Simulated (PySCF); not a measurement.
```xyz
15

O    -2.3997    0.4535    1.2193
C    -1.9575    0.9097    0.1935
C    -0.6693    0.5385   -0.3977
Si    0.7588    0.7504    0.8612
C     2.0960   -0.3860    0.1072
S     1.3868   -1.8658   -0.7202
Si   -0.6852   -1.3309   -0.8234
H    -2.5395    1.6632   -0.3757
H    -0.4761    1.1201   -1.2999
H     0.3666    0.2747    2.1822
H     1.2355    2.1357    0.8578
H     2.7806   -0.7659    0.8605
H     2.6931    0.1265   -0.6448
H    -1.4549   -2.0844    0.1539
H    -1.1397   -1.5312   -2.1959
```

Geometry: GFN2-xTB.

These are results of PBE0/pcSseg-1, SCF density, gas phase, non-relativistic in PySCF 2.14.0, not measurements.

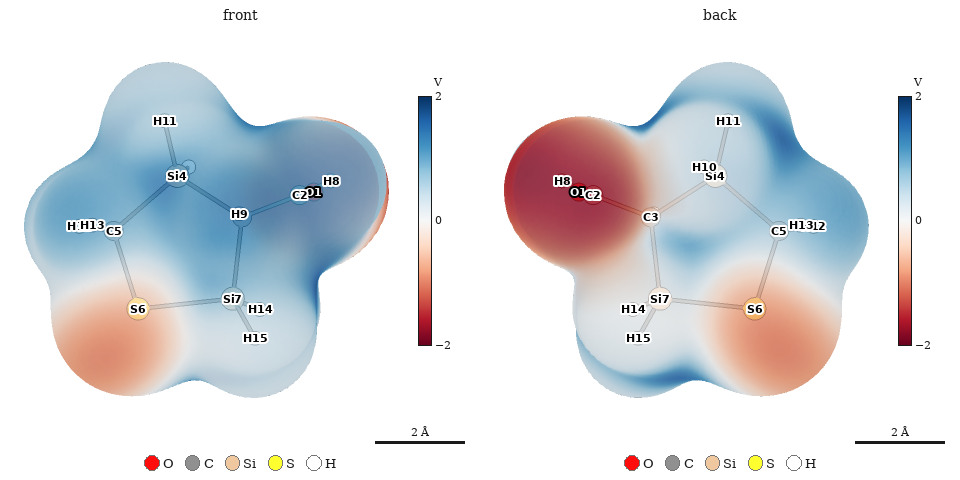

C3H8OSSi2 (SMILES O=C[C@H]1[SiH2]CS[SiH2]1). The electrostatic potential painted on the density surface at 0.002 e/bohr³, seen from the front and from behind; the colour scale runs from red (negative) to blue (positive).

Which sites attract a positive test charge, and which a negative one?

Answer. A positive charge is drawn to the negative regions and a negative charge to the positive ones. The most negative region (about −1.7 V) lies over O1, the most positive (about +1.6 V) over Si4 and Si7. O1 is a likely acceptor of a hydrogen bond.

Time and hardware: the PBE0/pcSseg-1 NMR shielding run behind this (15 atoms in its input) needed 61 s (wall time) on one thread of Arm Neoverse N1, with a peak memory of 0.83 GiB. The host was shared, so the time is rough.
